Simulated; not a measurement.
Molecular dynamics of AlH2ClO (part 1 of 3)

AlH2ClO, computed with RKS B3LYP/def2-SVP.

It belongs to a series of runs on one base structure; here: dynamics from the start. Figures and captions count atoms from 1; the log counts them from 0 in places.

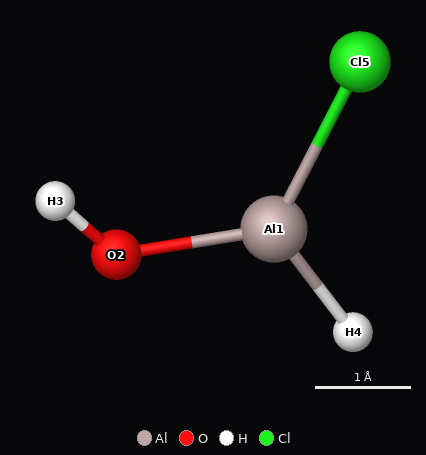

**Figure 1.** The input geometry (ball-and-stick view, seen at a tilt; atoms are numbered from 1 in the order of the input). Sticks mark near contacts.

### Input
```yaml
crystal:
  periodic: [false, false, false]
  atoms:
    - { symbol: Al, position_ang: [-0.052548, -0.024994, -0.029994] }
    - { symbol: O, position_ang: [-0.07695, -0.12217, 1.661712] }
    - { symbol: H, position_ang: [-0.839732, -0.17624, 2.244371] }
    - { symbol: H, position_ang: [1.33422, 0.053233, -0.744889] }
    - { symbol: Cl, position_ang: [-1.85469, -0.01123, -1.1291] }
basis:
  gaussian: { orbitals: def2-SVP }
hamiltonian:
  xc: b3lyp
md:
  timestep: 0.5
  n_steps: 100
  ensemble: nve
  temperature: 300.0
  initial_velocities: maxwell_boltzmann
  seed: 170254
  masses: [{ species: H, mass: 2.014 }]
```

Run as:
```bash
dft run input.yaml --threads 1 --pin off --max-ram 2048MiB --backend cpu --events-out ev --progress --plain --runs-dir out
```

### Output
```
Engine: dft, aarch64-unknown-linux-gnu
Functional definition: B3LYP
  parameter a0 = 0.2
  parameter ax = 0.72
  parameter ac = 0.81
  exchange = (1 - a0 - ax)*slater_x + ax*b88_x + a0*exact_x
  correlation = (1 - ac)*vwn_rpa_c + ac*lyp_c
588 factors; integrals over basis functions are off by at most 4.0e-4 eV
mean field evaluation 1: about -21190.2468 eV, gradient 5.5e1 eV
mean field evaluation 2: about -21165.2885 eV, gradient 1.2e2 eV
mean field evaluation 4: about -21195.6797 eV, gradient 4.8e0 eV
mean field evaluation 8: about -21195.7356 eV, gradient 2.6e-2 eV
mean field -21195.73556506 eV, -778.9289150303 hartree, gradient 3.1e-5 eV, S^2 0.000000; 0 other end points of the search recorded, 0 dependent functions left out
the calculation of the forces begins
reference -21195.73577844 eV, -778.9289228720 hartree; 20, 20 occupied and 40, 40 virtual orbitals, 588 factors
md step     0: t =     0.00 fs  T =   300.0 K  F+E_penalty+E_count = -21195.73556506 eV  E_kin = 0.116334 eV  conserved = -21195.61923106 eV  (23 SCF iters)
these checks for a lower state are left out or cut short: starts, cluster_reference, orbital_swaps, neighbouring_geometries, increment
588 factors; integrals over basis functions are off by at most 4.0e-4 eV
mean field evaluation 16: about -21195.7333 eV, gradient 4.9e-4 eV
mean field -21195.73381962 eV, -778.9288508865 hartree, gradient 6.5e-5 eV, S^2 0.000000; 0 other end points of the search recorded, 0 dependent functions left out
the calculation of the forces begins
reference -21195.73403314 eV, -778.9288587334 hartree; 20, 20 occupied and 40, 40 virtual orbitals, 588 factors
md step     1: t =     0.50 fs  T =   295.6 K  F+E_penalty+E_count = -21195.73381962 eV  E_kin = 0.114610 eV  conserved = -21195.61920964 eV  (23 SCF iters)
[... from here on the SCF iterations and repeated set-up lines of each step are left out, up to the last step ...]
md step     2: t =     1.00 fs  T =   283.5 K  F+E_penalty+E_count = -21195.72909636 eV  E_kin = 0.109937 eV  conserved = -21195.61915964 eV  (23 SCF iters)
md step     3: t =     1.50 fs  T =   265.8 K  F+E_penalty+E_count = -21195.72217373 eV  E_kin = 0.103079 eV  conserved = -21195.61909433 eV  (21 SCF iters)
md step     4: t =     2.00 fs  T =   245.1 K  F+E_penalty+E_count = -21195.71407951 eV  E_kin = 0.095052 eV  conserved = -21195.61902768 eV  (21 SCF iters)
md step     5: t =     2.50 fs  T =   224.1 K  F+E_penalty+E_count = -21195.70586926 eV  E_kin = 0.086898 eV  conserved = -21195.61897171 eV  (21 SCF iters)
md step     6: t =     3.00 fs  T =   205.0 K  F+E_penalty+E_count = -21195.69843238 eV  E_kin = 0.079497 eV  conserved = -21195.61893496 eV  (21 SCF iters)
md step     7: t =     3.50 fs  T =   189.4 K  F+E_penalty+E_count = -21195.69235288 eV  E_kin = 0.073432 eV  conserved = -21195.61892114 eV  (20 SCF iters)
md step     8: t =     4.00 fs  T =   177.7 K  F+E_penalty+E_count = -21195.68784231 eV  E_kin = 0.068911 eV  conserved = -21195.61893116 eV  (20 SCF iters)
md step     9: t =     4.50 fs  T =   169.6 K  F+E_penalty+E_count = -21195.68474105 eV  E_kin = 0.065781 eV  conserved = -21195.61895986 eV  (20 SCF iters)
md step    10: t =     5.00 fs  T =   164.0 K  F+E_penalty+E_count = -21195.68259787 eV  E_kin = 0.063600 eV  conserved = -21195.61899820 eV  (20 SCF iters)
md step    11: t =     5.50 fs  T =   159.3 K  F+E_penalty+E_count = -21195.68081218 eV  E_kin = 0.061777 eV  conserved = -21195.61903477 eV  (22 SCF iters)
md step    12: t =     6.00 fs  T =   154.1 K  F+E_penalty+E_count = -21195.67881802 eV  E_kin = 0.059761 eV  conserved = -21195.61905751 eV  (21 SCF iters)
md step    13: t =     6.50 fs  T =   147.5 K  F+E_penalty+E_count = -21195.67627271 eV  E_kin = 0.057215 eV  conserved = -21195.61905736 eV  (22 SCF iters)
md step    14: t =     7.00 fs  T =   139.7 K  F+E_penalty+E_count = -21195.67319437 eV  E_kin = 0.054162 eV  conserved = -21195.61903188 eV  (22 SCF iters)
md step    15: t =     7.50 fs  T =   131.5 K  F+E_penalty+E_count = -21195.66999295 eV  E_kin = 0.051004 eV  conserved = -21195.61898882 eV  (22 SCF iters)
md step    16: t =     8.00 fs  T =   124.8 K  F+E_penalty+E_count = -21195.66735434 eV  E_kin = 0.048412 eV  conserved = -21195.61894215 eV  (21 SCF iters)
md step    17: t =     8.50 fs  T =   121.4 K  F+E_penalty+E_count = -21195.66600465 eV  E_kin = 0.047093 eV  conserved = -21195.61891121 eV  (20 SCF iters)
md step    18: t =     9.00 fs  T =   122.5 K  F+E_penalty+E_count = -21195.66641804 eV  E_kin = 0.047507 eV  conserved = -21195.61891059 eV  (21 SCF iters)
md step    19: t =     9.50 fs  T =   128.0 K  F+E_penalty+E_count = -21195.66859423 eV  E_kin = 0.049650 eV  conserved = -21195.61894395 eV  (20 SCF iters)
md step    20: t =    10.00 fs  T =   136.7 K  F+E_penalty+E_count = -21195.67200286 eV  E_kin = 0.053001 eV  conserved = -21195.61900190 eV  (21 SCF iters)
md step    21: t =    10.50 fs  T =   146.1 K  F+E_penalty+E_count = -21195.67572619 eV  E_kin = 0.056660 eV  conserved = -21195.61906606 eV  (24 SCF iters)
md step    22: t =    11.00 fs  T =   153.8 K  F+E_penalty+E_count = -21195.67874220 eV  E_kin = 0.059625 eV  conserved = -21195.61911683 eV  (22 SCF iters)
md step    23: t =    11.50 fs  T =   157.5 K  F+E_penalty+E_count = -21195.68023318 eV  E_kin = 0.061093 eV  conserved = -21195.61913988 eV  (21 SCF iters)
md step    24: t =    12.00 fs  T =   156.5 K  F+E_penalty+E_count = -21195.67981135 eV  E_kin = 0.060681 eV  conserved = -21195.61913026 eV  (22 SCF iters)
md step    25: t =    12.50 fs  T =   150.9 K  F+E_penalty+E_count = -21195.67759972 eV  E_kin = 0.058507 eV  conserved = -21195.61909256 eV  (22 SCF iters)
md step    26: t =    13.00 fs  T =   142.2 K  F+E_penalty+E_count = -21195.67416767 eV  E_kin = 0.055130 eV  conserved = -21195.61903752 eV  (22 SCF iters)
md step    27: t =    13.50 fs  T =   132.5 K  F+E_penalty+E_count = -21195.67036636 eV  E_kin = 0.051388 eV  conserved = -21195.61897832 eV  (20 SCF iters)
md step    28: t =    14.00 fs  T =   124.3 K  F+E_penalty+E_count = -21195.66712149 eV  E_kin = 0.048194 eV  conserved = -21195.61892742 eV  (21 SCF iters)
md step    29: t =    14.50 fs  T =   119.5 K  F+E_penalty+E_count = -21195.66523441 eV  E_kin = 0.046340 eV  conserved = -21195.61889441 eV  (20 SCF iters)
md step    30: t =    15.00 fs  T =   119.5 K  F+E_penalty+E_count = -21195.66522705 eV  E_kin = 0.046342 eV  conserved = -21195.61888494 eV  (21 SCF iters)
md step    31: t =    15.50 fs  T =   124.7 K  F+E_penalty+E_count = -21195.66724991 eV  E_kin = 0.048350 eV  conserved = -21195.61890023 eV  (21 SCF iters)
md step    32: t =    16.00 fs  T =   134.4 K  F+E_penalty+E_count = -21195.67106215 eV  E_kin = 0.052125 eV  conserved = -21195.61893701 eV  (20 SCF iters)
md step    33: t =    16.50 fs  T =   147.2 K  F+E_penalty+E_count = -21195.67608527 eV  E_kin = 0.057098 eV  conserved = -21195.61898772 eV  (20 SCF iters)
md step    34: t =    17.00 fs  T =   161.1 K  F+E_penalty+E_count = -21195.68152586 eV  E_kin = 0.062485 eV  conserved = -21195.61904131 eV  (22 SCF iters)
md step    35: t =    17.50 fs  T =   174.0 K  F+E_penalty+E_count = -21195.68655277 eV  E_kin = 0.067468 eV  conserved = -21195.61908498 eV  (22 SCF iters)
md step    36: t =    18.00 fs  T =   184.1 K  F+E_penalty+E_count = -21195.69049953 eV  E_kin = 0.071392 eV  conserved = -21195.61910703 eV  (22 SCF iters)
md step    37: t =    18.50 fs  T =   190.7 K  F+E_penalty+E_count = -21195.69304502 eV  E_kin = 0.073944 eV  conserved = -21195.61910079 eV  (22 SCF iters)
md step    38: t =    19.00 fs  T =   194.0 K  F+E_penalty+E_count = -21195.69431273 eV  E_kin = 0.075245 eV  conserved = -21195.61906798 eV  (21 SCF iters)
md step    39: t =    19.50 fs  T =   195.5 K  F+E_penalty+E_count = -21195.69483605 eV  E_kin = 0.075816 eV  conserved = -21195.61902034 eV  (21 SCF iters)
md step    40: t =    20.00 fs  T =   197.0 K  F+E_penalty+E_count = -21195.69537120 eV  E_kin = 0.076394 eV  conserved = -21195.61897692 eV  (22 SCF iters)
md step    41: t =    20.50 fs  T =   200.2 K  F+E_penalty+E_count = -21195.69660086 eV  E_kin = 0.077644 eV  conserved = -21195.61895728 eV  (21 SCF iters)
md step    42: t =    21.00 fs  T =   205.9 K  F+E_penalty+E_count = -21195.69883341 eV  E_kin = 0.079860 eV  conserved = -21195.61897327 eV  (21 SCF iters)
md step    43: t =    21.50 fs  T =   213.5 K  F+E_penalty+E_count = -21195.70182291 eV  E_kin = 0.082800 eV  conserved = -21195.61902320 eV  (21 SCF iters)
md step    44: t =    22.00 fs  T =   221.0 K  F+E_penalty+E_count = -21195.70479578 eV  E_kin = 0.085703 eV  conserved = -21195.61909233 eV  (24 SCF iters)
md step    45: t =    22.50 fs  T =   225.7 K  F+E_penalty+E_count = -21195.70667829 eV  E_kin = 0.087520 eV  conserved = -21195.61915854 eV  (21 SCF iters)
md step    46: t =    23.00 fs  T =   225.0 K  F+E_penalty+E_count = -21195.70643456 eV  E_kin = 0.087233 eV  conserved = -21195.61920179 eV  (21 SCF iters)
md step    47: t =    23.50 fs  T =   217.1 K  F+E_penalty+E_count = -21195.70338262 eV  E_kin = 0.084173 eV  conserved = -21195.61921011 eV  (21 SCF iters)
md step    48: t =    24.00 fs  T =   201.7 K  F+E_penalty+E_count = -21195.69738674 eV  E_kin = 0.078205 eV  conserved = -21195.61918169 eV  (21 SCF iters)
md step    49: t =    24.50 fs  T =   179.9 K  F+E_penalty+E_count = -21195.68888673 eV  E_kin = 0.069762 eV  conserved = -21195.61912441 eV  (21 SCF iters)
md step    50: t =    25.00 fs  T =   154.0 K  F+E_penalty+E_count = -21195.67878127 eV  E_kin = 0.059730 eV  conserved = -21195.61905143 eV  (21 SCF iters)
md step    51: t =    25.50 fs  T =   127.0 K  F+E_penalty+E_count = -21195.66822296 eV  E_kin = 0.049246 eV  conserved = -21195.61897737 eV  (20 SCF iters)
md step    52: t =    26.00 fs  T =   101.8 K  F+E_penalty+E_count = -21195.65838484 eV  E_kin = 0.039470 eV  conserved = -21195.61891502 eV  (20 SCF iters)
md step    53: t =    26.50 fs  T =    80.9 K  F+E_penalty+E_count = -21195.65025048 eV  E_kin = 0.031375 eV  conserved = -21195.61887523 eV  (20 SCF iters)
md step    54: t =    27.00 fs  T =    66.0 K  F+E_penalty+E_count = -21195.64445352 eV  E_kin = 0.025591 eV  conserved = -21195.61886267 eV  (18 SCF iters)
md step    55: t =    27.50 fs  T =    57.6 K  F+E_penalty+E_count = -21195.64119641 eV  E_kin = 0.022319 eV  conserved = -21195.61887740 eV  (20 SCF iters)
md step    56: t =    28.00 fs  T =    55.0 K  F+E_penalty+E_count = -21195.64025036 eV  E_kin = 0.021336 eV  conserved = -21195.61891415 eV  (20 SCF iters)
md step    57: t =    28.50 fs  T =    56.9 K  F+E_penalty+E_count = -21195.64104157 eV  E_kin = 0.022079 eV  conserved = -21195.61896288 eV  (20 SCF iters)
md step    58: t =    29.00 fs  T =    61.4 K  F+E_penalty+E_count = -21195.64281391 eV  E_kin = 0.023804 eV  conserved = -21195.61901014 eV  (20 SCF iters)
md step    59: t =    29.50 fs  T =    66.5 K  F+E_penalty+E_count = -21195.64484220 eV  E_kin = 0.025800 eV  conserved = -21195.61904205 eV  (21 SCF iters)
md step    60: t =    30.00 fs  T =    71.2 K  F+E_penalty+E_count = -21195.64664843 eV  E_kin = 0.027600 eV  conserved = -21195.61904841 eV  (21 SCF iters)
md step    61: t =    30.50 fs  T =    75.1 K  F+E_penalty+E_count = -21195.64815558 eV  E_kin = 0.029128 eV  conserved = -21195.61902714 eV  (21 SCF iters)
md step    62: t =    31.00 fs  T =    79.2 K  F+E_penalty+E_count = -21195.64971303 eV  E_kin = 0.030726 eV  conserved = -21195.61898745 eV  (20 SCF iters)
md step    63: t =    31.50 fs  T =    85.1 K  F+E_penalty+E_count = -21195.65195433 eV  E_kin = 0.033008 eV  conserved = -21195.61894590 eV  (21 SCF iters)
md step    64: t =    32.00 fs  T =    94.4 K  F+E_penalty+E_count = -21195.65552318 eV  E_kin = 0.036599 eV  conserved = -21195.61892371 eV  (20 SCF iters)
md step    65: t =    32.50 fs  T =   107.8 K  F+E_penalty+E_count = -21195.66075361 eV  E_kin = 0.041818 eV  conserved = -21195.61893540 eV  (20 SCF iters)
md step    66: t =    33.00 fs  T =   125.0 K  F+E_penalty+E_count = -21195.66744921 eV  E_kin = 0.048467 eV  conserved = -21195.61898229 eV  (21 SCF iters)
md step    67: t =    33.50 fs  T =   143.9 K  F+E_penalty+E_count = -21195.67486346 eV  E_kin = 0.055812 eV  conserved = -21195.61905165 eV  (21 SCF iters)
md step    68: t =    34.00 fs  T =   161.9 K  F+E_penalty+E_count = -21195.68189602 eV  E_kin = 0.062774 eV  conserved = -21195.61912173 eV  (24 SCF iters)
md step    69: t =    34.50 fs  T =   176.0 K  F+E_penalty+E_count = -21195.68742344 eV  E_kin = 0.068251 eV  conserved = -21195.61917215 eV  (22 SCF iters)
md step    70: t =    35.00 fs  T =   184.2 K  F+E_penalty+E_count = -21195.69062427 eV  E_kin = 0.071435 eV  conserved = -21195.61918933 eV  (21 SCF iters)
md step    71: t =    35.50 fs  T =   185.7 K  F+E_penalty+E_count = -21195.69119027 eV  E_kin = 0.072019 eV  conserved = -21195.61917139 eV  (22 SCF iters)
md step    72: t =    36.00 fs  T =   181.1 K  F+E_penalty+E_count = -21195.68936669 eV  E_kin = 0.070241 eV  conserved = -21195.61912566 eV  (22 SCF iters)
md step    73: t =    36.50 fs  T =   172.2 K  F+E_penalty+E_count = -21195.68584387 eV  E_kin = 0.066779 eV  conserved = -21195.61906503 eV  (22 SCF iters)
md step    74: t =    37.00 fs  T =   161.3 K  F+E_penalty+E_count = -21195.68155679 eV  E_kin = 0.062553 eV  conserved = -21195.61900391 eV  (21 SCF iters)
md step    75: t =    37.50 fs  T =   150.9 K  F+E_penalty+E_count = -21195.67745833 eV  E_kin = 0.058504 eV  conserved = -21195.61895474 eV  (20 SCF iters)
md step    76: t =    38.00 fs  T =   142.8 K  F+E_penalty+E_count = -21195.67431925 eV  E_kin = 0.055393 eV  conserved = -21195.61892622 eV  (20 SCF iters)
md step    77: t =    38.50 fs  T =   138.4 K  F+E_penalty+E_count = -21195.67258694 eV  E_kin = 0.053665 eV  conserved = -21195.61892241 eV  (21 SCF iters)
md step    78: t =    39.00 fs  T =   137.6 K  F+E_penalty+E_count = -21195.67231853 eV  E_kin = 0.053376 eV  conserved = -21195.61894256 eV  (21 SCF iters)
md step    79: t =    39.50 fs  T =   139.8 K  F+E_penalty+E_count = -21195.67319264 eV  E_kin = 0.054211 eV  conserved = -21195.61898135 eV  (20 SCF iters)
md step    80: t =    40.00 fs  T =   143.3 K  F+E_penalty+E_count = -21195.67459619 eV  E_kin = 0.055567 eV  conserved = -21195.61902925 eV  (21 SCF iters)
md step    81: t =    40.50 fs  T =   146.2 K  F+E_penalty+E_count = -21195.67577646 eV  E_kin = 0.056702 eV  conserved = -21195.61907417 eV  (21 SCF iters)
md step    82: t =    41.00 fs  T =   146.8 K  F+E_penalty+E_count = -21195.67603520 eV  E_kin = 0.056932 eV  conserved = -21195.61910341 eV  (22 SCF iters)
md step    83: t =    41.50 fs  T =   144.0 K  F+E_penalty+E_count = -21195.67492802 eV  E_kin = 0.055821 eV  conserved = -21195.61910707 eV  (21 SCF iters)
md step    84: t =    42.00 fs  T =   137.5 K  F+E_penalty+E_count = -21195.67241586 eV  E_kin = 0.053334 eV  conserved = -21195.61908187 eV  (21 SCF iters)
md step    85: t =    42.50 fs  T =   128.6 K  F+E_penalty+E_count = -21195.66891064 eV  E_kin = 0.049877 eV  conserved = -21195.61903384 eV  (21 SCF iters)
md step    86: t =    43.00 fs  T =   119.1 K  F+E_penalty+E_count = -21195.66517531 eV  E_kin = 0.046197 eV  conserved = -21195.61897816 eV  (20 SCF iters)
md step    87: t =    43.50 fs  T =   111.3 K  F+E_penalty+E_count = -21195.66208473 eV  E_kin = 0.043150 eV  conserved = -21195.61893479 eV  (20 SCF iters)
md step    88: t =    44.00 fs  T =   106.8 K  F+E_penalty+E_count = -21195.66031646 eV  E_kin = 0.041396 eV  conserved = -21195.61892086 eV  (20 SCF iters)
md step    89: t =    44.50 fs  T =   106.1 K  F+E_penalty+E_count = -21195.66008757 eV  E_kin = 0.041144 eV  conserved = -21195.61894331 eV  (20 SCF iters)
md step    90: t =    45.00 fs  T =   108.4 K  F+E_penalty+E_count = -21195.66104930 eV  E_kin = 0.042054 eV  conserved = -21195.61899541 eV  (21 SCF iters)
md step    91: t =    45.50 fs  T =   111.7 K  F+E_penalty+E_count = -21195.66238989 eV  E_kin = 0.043330 eV  conserved = -21195.61905963 eV  (24 SCF iters)
md step    92: t =    46.00 fs  T =   113.4 K  F+E_penalty+E_count = -21195.66310359 eV  E_kin = 0.043989 eV  conserved = -21195.61911483 eV  (21 SCF iters)
md step    93: t =    46.50 fs  T =   111.3 K  F+E_penalty+E_count = -21195.66231732 eV  E_kin = 0.043173 eV  conserved = -21195.61914435 eV  (21 SCF iters)
md step    94: t =    47.00 fs  T =   104.2 K  F+E_penalty+E_count = -21195.65955466 eV  E_kin = 0.040414 eV  conserved = -21195.61914062 eV  (21 SCF iters)
md step    95: t =    47.50 fs  T =    92.2 K  F+E_penalty+E_count = -21195.65486101 eV  E_kin = 0.035756 eV  conserved = -21195.61910533 eV  (21 SCF iters)
md step    96: t =    48.00 fs  T =    76.7 K  F+E_penalty+E_count = -21195.64877787 eV  E_kin = 0.029730 eV  conserved = -21195.61904808 eV  (20 SCF iters)
md step    97: t =    48.50 fs  T =    59.9 K  F+E_penalty+E_count = -21195.64219816 eV  E_kin = 0.023216 eV  conserved = -21195.61898203 eV  (20 SCF iters)
md step    98: t =    49.00 fs  T =    44.5 K  F+E_penalty+E_count = -21195.63616136 eV  E_kin = 0.017241 eV  conserved = -21195.61892054 eV  (21 SCF iters)
md step    99: t =    49.50 fs  T =    32.9 K  F+E_penalty+E_count = -21195.63164146 eV  E_kin = 0.012767 eV  conserved = -21195.61887455 eV  (17 SCF iters)
these checks for a lower state are left out or cut short: starts, cluster_reference, orbital_swaps, neighbouring_geometries, increment
588 factors; integrals over basis functions are off by at most 4.4e-4 eV
mean field -21195.62936845 eV, -778.9250123768 hartree, gradient 4.8e-5 eV, S^2 0.000000; 0 other end points of the search recorded, 0 dependent functions left out
the calculation of the forces begins
reference -21195.62958311 eV, -778.9250202655 hartree; 20, 20 occupied and 40, 40 virtual orbitals, 588 factors
588 factors; integrals over basis functions are off by at most 4.4e-4 eV
mean field evaluation 672: about -21195.3179 eV, gradient 1.0e1 eV
mean field -21195.62936845 eV, -778.9250123768 hartree, gradient 4.8e-5 eV, S^2 0.000000; 1 other end points of the search recorded, 0 dependent functions left out
the calculation of the forces begins
reference -21195.62958311 eV, -778.9250202655 hartree; 20, 20 occupied and 40, 40 virtual orbitals, 588 factors
md step   100: t =    50.00 fs  T =    27.1 K  F+E_penalty+E_count = -21195.62936845 eV  E_kin = 0.010517 eV  conserved = -21195.61885172 eV  (24 SCF iters)
```

Timing: the B3LYP/def2-SVP dynamics run behind this (5 atoms in its input) took 2.2 min of wall time on one thread of Arm Neoverse V2, with a peak memory of 0.1 GiB. The host was shared with other jobs. The program was a development build.
